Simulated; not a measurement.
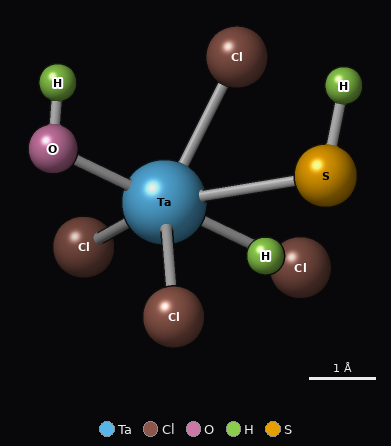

Figure 1. The structure as given in the input (ball-and-stick view, seen at a tilt). Sticks mark near contacts. Bond lengths as drawn: Cl–Ta 2.47 to 2.82 Å, H–O 1.01 Å, H–S 1.40 Å, O–Ta 2.02 Å and S–Ta 2.80 Å.

# Run report: TaH$_{3}$SCl$_{4}$O, geometry relaxation (part 1 of 2)

TaH$_{3}$SCl$_{4}$O, computed with RHF/def2-SVP.

The input holds or restrains some coordinates. It belongs to a series of runs on one base structure; here: pulled along the bonds that form and break, towards end B.

Input:
```yaml
crystal:
  periodic: [false, false, false]
  atoms:
    - { symbol: Ta, position_ang: [0.0, 0.0, 0.0] }
    - { symbol: Cl, position_ang: [2.82, 0.0, 0.0] }
    - { symbol: Cl, position_ang: [0.0, 0.0, 2.47] }
    - { symbol: O, position_ang: [0.0, 0.0, -2.02] }
    - { symbol: H, position_ang: [-0.6343, -0.71, -2.3571] }
    - { symbol: Cl, position_ang: [-1.235, 2.139, 0.0] }
    - { symbol: Cl, position_ang: [-1.235, -2.139, 0.0] }
    - { symbol: S, position_ang: [0.8829, -2.249, 1.4151] }
    - { symbol: H, position_ang: [0.0982, -3.3559, 1.0702] }
    - { symbol: H, position_ang: [2.2296, -1.3319, 0.8381] }
basis:
  gaussian: { orbitals: def2-SVP }
hamiltonian:
  xc: hf
relax:
  f_tol: 0.15
  max_steps: 25
  restrain:
    - { distance: [0, 7], at: 2.5, k: 30.0 }
    - { distance: [9, 1], at: 1.37, k: 30.0 }
    - { distance: [0, 1], at: 3.67, k: 30.0 }
    - { distance: [9, 7], at: 2.6, k: 30.0 }
```

Run as:
```bash
dft run input.yaml --threads 4 --pin off --max-ram 5120MiB --backend cpu --events-out ev --progress --plain --runs-dir out
```

The program's output:
```
The last accepted step is kept in [file] (removed where the run ends without a failure and the disk answers)
Engine: dft, aarch64-unknown-linux-gnu
Functional definition: HF
  exchange = exact_x
  correlation = 0
1514 factors; integrals over basis functions are off by at most 2.7e-4 eV
mean field evaluation 1: about -64419.5850 eV, gradient 6.1e1 eV
mean field evaluation 2: about -64419.8906 eV, gradient 6.1e1 eV
mean field evaluation 4: about -64430.2073 eV, gradient 7.8e0 eV
mean field evaluation 8: about -64430.4525 eV, gradient 1.2e0 eV
mean field evaluation 16: about -64417.2828 eV, gradient 5.0e1 eV
mean field evaluation 32: about -64427.2476 eV, gradient 1.2e1 eV
mean field evaluation 64: about -64425.4476 eV, gradient 8.9e0 eV
mean field -64430.47004277 eV, -2367.7761015307 hartree, gradient 7.7e-5 eV, S^2 0.000000; 0 other end points of the search recorded, 0 dependent functions left out
the calculation of the forces begins
reference -64430.47004277 eV, -2367.7761015307 hartree; 54, 54 occupied and 97, 97 virtual orbitals, 1514 factors
relax step   1: F+E_penalty+E_count = -64430.47004277 eV  Δ(F+E_penalty+E_count) = +0.000e0 eV  max|allowed force component| = 3.749e0 eV/Å  E_restraint = 25.02959091 eV  max|allowed force component, restraints' pulls added| = 2.377e1 eV/Å  Δτ_max = 0.0000 Å  (117 SCF iters, accepted)
  distance Ta 0 - S 7 = 2.8000 Å
  distance H 9 - Cl 1 = 1.6808 Å
  distance Ta 0 - Cl 1 = 2.8200 Å
  distance H 9 - S 7 = 1.7285 Å
these checks for a lower state are left out or cut short: starts, cluster_reference, orbital_swaps, neighbouring_geometries, increment
1514 factors; integrals over basis functions are off by at most 3.5e-4 eV
mean field -64430.98239984 eV, -2367.7949303055 hartree, gradient 1.8e-5 eV, S^2 0.000000; 0 other end points of the search recorded, 0 dependent functions left out
[... from here on the field's lines of each further geometry are left out, up to the last ...]
relax step   2: F+E_penalty+E_count = -64430.98239984 eV  Δ(F+E_penalty+E_count) = -5.124e-1 eV  max|allowed force component| = 4.238e0 eV/Å  E_restraint = 10.81002693 eV  max|allowed force component, restraints' pulls added| = 1.676e1 eV/Å  Δτ_max = 0.1978 Å  (59 SCF iters, accepted)
relax step   3: F+E_penalty+E_count = -64431.83149316 eV  Δ(F+E_penalty+E_count) = -8.491e-1 eV  max|allowed force component| = 4.769e0 eV/Å  E_restraint = 3.39993918 eV  max|allowed force component, restraints' pulls added| = 8.468e0 eV/Å  Δτ_max = 0.1948 Å  (56 SCF iters, accepted)
relax step   4: F+E_penalty+E_count = -64433.33095389 eV  Δ(F+E_penalty+E_count) = -1.499e0 eV  max|allowed force component| = 3.782e0 eV/Å  E_restraint = 0.56177577 eV  max|allowed force component, restraints' pulls added| = 3.782e0 eV/Å  Δτ_max = 0.1951 Å  (52 SCF iters, accepted)
relax step   5: F+E_penalty+E_count = -64434.56118252 eV  Δ(F+E_penalty+E_count) = -1.230e0 eV  max|allowed force component| = 2.201e0 eV/Å  E_restraint = 0.09779626 eV  max|allowed force component, restraints' pulls added| = 2.201e0 eV/Å  Δτ_max = 0.1964 Å  (50 SCF iters, accepted)
relax step   6: F+E_penalty+E_count = -64435.39465589 eV  Δ(F+E_penalty+E_count) = -8.335e-1 eV  max|allowed force component| = 1.280e0 eV/Å  E_restraint = 0.03193902 eV  max|allowed force component, restraints' pulls added| = 1.280e0 eV/Å  Δτ_max = 0.1946 Å  (42 SCF iters, accepted)
relax step   7: F+E_penalty+E_count = -64435.97287323 eV  Δ(F+E_penalty+E_count) = -5.782e-1 eV  max|allowed force component| = 1.308e0 eV/Å  E_restraint = 0.02379494 eV  max|allowed force component, restraints' pulls added| = 8.728e-1 eV/Å  Δτ_max = 0.1949 Å  (43 SCF iters, accepted)
relax step   8: F+E_penalty+E_count = -64436.41032638 eV  Δ(F+E_penalty+E_count) = -4.375e-1 eV  max|allowed force component| = 1.331e0 eV/Å  E_restraint = 0.02682200 eV  max|allowed force component, restraints' pulls added| = 8.565e-1 eV/Å  Δτ_max = 0.1966 Å  (42 SCF iters, accepted)
relax step   9: F+E_penalty+E_count = -64436.70248364 eV  Δ(F+E_penalty+E_count) = -2.922e-1 eV  max|allowed force component| = 1.302e0 eV/Å  E_restraint = 0.03169756 eV  max|allowed force component, restraints' pulls added| = 7.554e-1 eV/Å  Δτ_max = 0.1950 Å  (42 SCF iters, accepted)
relax step  10: F+E_penalty+E_count = -64436.86282457 eV  Δ(F+E_penalty+E_count) = -1.603e-1 eV  max|allowed force component| = 1.265e0 eV/Å  E_restraint = 0.03413290 eV  max|allowed force component, restraints' pulls added| = 4.374e-1 eV/Å  Δτ_max = 0.1997 Å  (42 SCF iters, accepted)
relax step  11: F+E_penalty+E_count = -64436.93812576 eV  Δ(F+E_penalty+E_count) = -7.530e-2 eV  max|allowed force component| = 1.271e0 eV/Å  E_restraint = 0.03432470 eV  max|allowed force component, restraints' pulls added| = 8.950e-1 eV/Å  Δτ_max = 0.2000 Å  (40 SCF iters, accepted)
relax step  12: F+E_penalty+E_count = -64437.01402469 eV  Δ(F+E_penalty+E_count) = -7.590e-2 eV  max|allowed force component| = 1.305e0 eV/Å  E_restraint = 0.03345088 eV  max|allowed force component, restraints' pulls added| = 6.766e-1 eV/Å  Δτ_max = 0.2000 Å  (48 SCF iters, accepted)
relax step  13: F+E_penalty+E_count = -64437.05784607 eV  Δ(F+E_penalty+E_count) = -4.382e-2 eV  max|allowed force component| = 1.317e0 eV/Å  E_restraint = 0.03274138 eV  max|allowed force component, restraints' pulls added| = 5.921e-1 eV/Å  Δτ_max = 0.1403 Å  (42 SCF iters, accepted)
relax step  14: F+E_penalty+E_count = -64437.09973733 eV  Δ(F+E_penalty+E_count) = -4.189e-2 eV  max|allowed force component| = 1.316e0 eV/Å  E_restraint = 0.03209670 eV  max|allowed force component, restraints' pulls added| = 1.008e0 eV/Å  Δτ_max = 0.1931 Å  (45 SCF iters, accepted)
relax step  15: F+E_penalty+E_count = -64437.11467771 eV  Δ(F+E_penalty+E_count) = -1.494e-2 eV  max|allowed force component| = 1.379e0 eV/Å  E_restraint = 0.02977837 eV  max|allowed force component, restraints' pulls added| = 1.379e0 eV/Å  Δτ_max = 0.1920 Å  (42 SCF iters, accepted)
relax step  16: F+E_penalty+E_count = -64437.20472794 eV  Δ(F+E_penalty+E_count) = -9.005e-2 eV  max|allowed force component| = 1.202e0 eV/Å  E_restraint = 0.03480391 eV  max|allowed force component, restraints' pulls added| = 4.139e-1 eV/Å  Δτ_max = 0.2000 Å  (48 SCF iters, accepted)
relax step  17: F+E_penalty+E_count = -64437.22303650 eV  Δ(F+E_penalty+E_count) = -1.831e-2 eV  max|allowed force component| = 1.296e0 eV/Å  E_restraint = 0.03033810 eV  max|allowed force component, restraints' pulls added| = 2.449e-1 eV/Å  Δτ_max = 0.1998 Å  (47 SCF iters, accepted)
relax step  18: F+E_penalty+E_count = -64437.22372720 eV  Δ(F+E_penalty+E_count) = -6.907e-4 eV  max|allowed force component| = 1.339e0 eV/Å  E_restraint = 0.03074986 eV  max|allowed force component, restraints' pulls added| = 4.840e-1 eV/Å  Δτ_max = 0.1951 Å  (42 SCF iters, accepted)
relax step  19: F+E_penalty+E_count = -64437.24376054 eV  Δ(F+E_penalty+E_count) = -2.003e-2 eV  max|allowed force component| = 1.156e0 eV/Å  E_restraint = 0.03694466 eV  max|allowed force component, restraints' pulls added| = 2.482e-1 eV/Å  Δτ_max = 0.1471 Å  (40 SCF iters, accepted)
relax step  20: F+E_penalty+E_count = -64437.24464493 eV  Δ(F+E_penalty+E_count) = -8.844e-4 eV  max|allowed force component| = 1.153e0 eV/Å  E_restraint = 0.03722810 eV  max|allowed force component, restraints' pulls added| = 2.484e-1 eV/Å  Δτ_max = 0.0053 Å  (44 SCF iters, accepted)
the calculation of the forces begins
reference -64437.25018016 eV, -2368.0252669838 hartree; 54, 54 occupied and 97, 97 virtual orbitals, 1513 factors
relax step  21: F+E_penalty+E_count = -64437.25018016 eV  Δ(F+E_penalty+E_count) = -5.535e-3 eV  max|allowed force component| = 1.298e0 eV/Å  E_restraint = 0.03379908 eV  max|allowed force component, restraints' pulls added| = 1.075e-1 eV/Å  Δτ_max = 0.2000 Å  (40 SCF iters, accepted)
  distance Ta 0 - S 7 = 2.4860 Å
  distance H 9 - Cl 1 = 1.3252 Å
  distance Ta 0 - Cl 1 = 3.6761 Å
  distance H 9 - S 7 = 2.6038 Å
1513 factors; integrals over basis functions are off by at most 9.7e-4 eV
mean field evaluation 288: about -64437.2502 eV, gradient 7.9e-5 eV
```

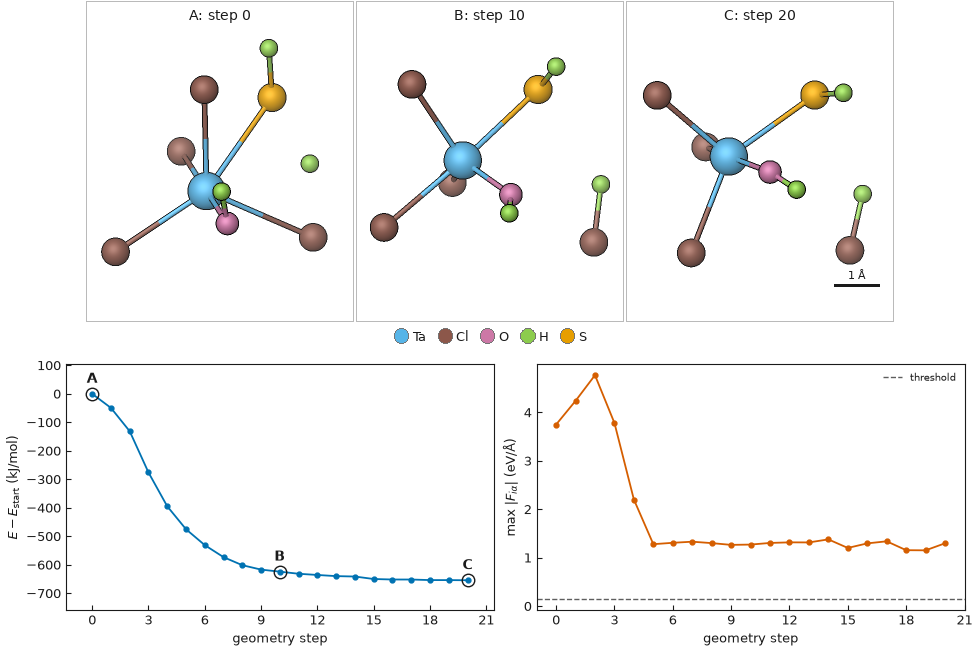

Figure 2. Frames of the restrained relaxation (ball-and-stick view, seen at a tilt) above the curves, on which the letters mark them (the first geometry is step 0 here and step 1 in the log).

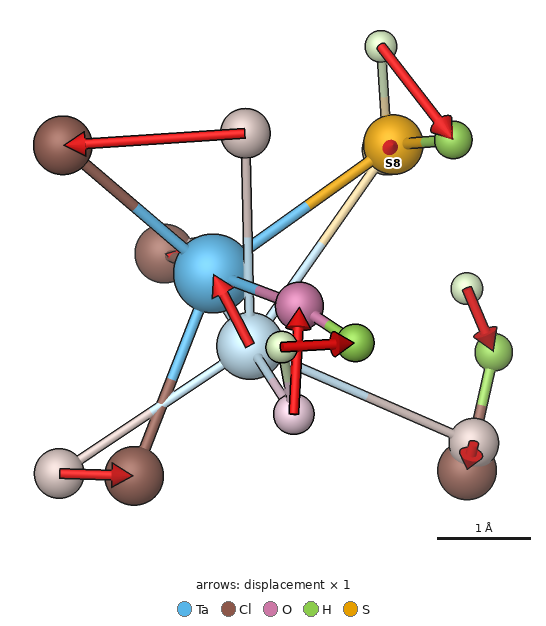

Figure 3. Start (faint) and end (solid) with the displacements as red arrows, at true length (ball-and-stick view, seen at a tilt). The two geometries are laid on each other by the best rigid fit. The energy falls by 654.2 kJ/mol in 20 geometry steps. The largest force component goes from 3.7 to 1.3 eV/Å. The atom that moves furthest after the best rigid fit is Cl7 (1.97 Å). By element the largest moves are Cl 1.97 Å, H 1.46 Å, O 1.19 Å, Ta 0.88 Å, S 0.41 Å. Distances before and after: Ta1–Cl2 2.820 → 3.676 Å, Cl2–H10 1.681 → 1.325 Å, Ta1–S8 2.800 → 2.486 Å, Ta1–Cl7 2.470 → 2.287 Å. Bonds break: Ta1–Cl2 (2.82 → 3.68 Å). Among the angles that change: Ta1–O4–H5 109.5° → 160.9°, Cl7–Ta1–S8 57.5° → 108.7°, O4–Ta1–S8 120.4° → 87.4°. (Atoms are counted from 1 in the order of the input.)

```
mean field -64437.25018016 eV, -2368.0252669838 hartree, gradient 2.2e-5 eV, S^2 0.000000; 1 other end points of the search recorded, 0 dependent functions left out
the calculation of the forces begins
reference -64437.25018016 eV, -2368.0252669838 hartree; 54, 54 occupied and 97, 97 virtual orbitals, 1513 factors
Total energy: -64437.25018016 eV, -2368.0252669838 hartree
Atom 0 at    -0.639888    -0.497955     0.362979 Å, force     0.022138    -0.440936     0.248644 eV/Å
Atom 1 at     2.910059     0.398680     0.035123 Å, force    -0.007766    -1.223515     0.693854 eV/Å
Atom 2 at    -0.324329     0.166628     2.603453 Å, force     0.019158     0.016729     0.000221 eV/Å
Atom 3 at    -0.289769    -1.036397    -1.372785 Å, force     0.058973     0.038750    -0.077454 eV/Å
Atom 4 at     0.142413    -1.135018    -2.206476 Å, force    -0.014019    -0.018515     0.012581 eV/Å
Atom 5 at    -0.604078     1.750298    -0.271927 Å, force     0.019898     0.033066    -0.021512 eV/Å
Atom 6 at    -2.822309    -1.165606     0.507093 Å, force     0.018930     0.009937    -0.010533 eV/Å
Atom 7 at     0.816544    -2.367344     1.114164 Å, force    -0.297585     0.270598    -0.140506 eV/Å
Atom 8 at     0.927267    -3.014014    -0.050629 Å, force    -0.005269     0.015592     0.010867 eV/Å
Atom 9 at     2.810489    -0.746071     0.695305 Å, force     0.185540     1.298295    -0.716161 eV/Å
Dipole moment:     0.181760    -0.490175    -0.756052 e Å
```

Trajectory as extended XYZ (Å, eV, eV/Å), 21 frames, from step=1 to step=21:
```
10
Properties=species:S:1:pos:R:3:forces:R:3 step=1 energy=-64430.47004
Ta    0.0000    0.0000    0.0000    0.0292  -1.9884  -0.1585
Cl    2.8200    0.0000    0.0000   -2.4354  -0.6407   0.6298
Cl    0.0000    0.0000    2.4700   -0.9362   3.2567  -0.3802
O     0.0000    0.0000   -2.0200   -1.7786  -2.5184   2.7864
H    -0.6343   -0.7100   -2.3571    1.8792   2.0553   0.4092
Cl   -1.2350    2.1390    0.0000    1.1619  -2.0127   0.1619
Cl   -1.2350   -2.1390    0.0000   -3.7491   2.7786  -2.9844
S     0.8829   -2.2490    1.4151    3.0412  -0.5682   0.3857
H     0.0982   -3.3559    1.0702    2.6596   0.6567  -0.3099
H     2.2296   -1.3319    0.8381    0.1282  -1.0190  -0.5401
10
Properties=species:S:1:pos:R:3:forces:R:3 step=2 energy=-64430.98240
Ta   -0.1495   -0.0815    0.0376    0.2733  -1.7217  -0.3474
Cl    2.9676   -0.0335    0.0236   -2.2998  -2.0692   1.4074
Cl   -0.0124    0.0366    2.4687   -0.7210   3.2096  -0.1737
O    -0.0122   -0.0188   -1.9820   -1.1571  -1.8592   2.8277
H    -0.6226   -0.6976   -2.3584    1.3611   1.3754   0.1747
Cl   -1.2237    2.1171    0.0021    0.6962  -1.7058   0.2395
Cl   -1.2845   -2.1169   -0.0337   -4.2381   2.0445  -2.9378
S     0.7735   -2.2595    1.4388    3.3855  -0.7887   0.4452
H     0.1134   -3.3666    1.0608    1.3526   0.0023  -0.3125
H     2.3768   -1.2262    0.7587    1.3474   1.5128  -1.3231
10
Properties=species:S:1:pos:R:3:forces:R:3 step=3 energy=-64431.83149
Ta   -0.2599   -0.1684    0.0740    0.7755  -0.3041  -0.5134
Cl    3.0835   -0.0616    0.0430   -1.3844  -1.2738   0.8455
Cl   -0.0198    0.0816    2.4684   -0.4813   2.8868  -0.1534
O    -0.0209   -0.0377   -1.9406   -0.6266  -1.3644   3.0641
H    -0.6091   -0.6858   -2.3587    0.8976   0.8109  -0.0634
Cl   -1.2182    2.0941    0.0067    0.4538  -1.6498   0.2573
Cl   -1.3513   -2.0988   -0.0748   -4.7687   0.5706  -2.8048
S     0.6797   -2.2738    1.4528    3.7030   0.1495   0.9001
H     0.1174   -3.3763    1.0551    0.2674  -0.9333  -0.7458
H     2.5251   -1.1200    0.6905    1.1637   1.1075  -0.7862
```

A run of the calculation behind this (10 atoms in its input) needed 26 s of wall time on 4 threads of AMD EPYC 9R45 (Zen 5), with a peak memory of 0.57 GiB. The host was shared, and the program was a development build.
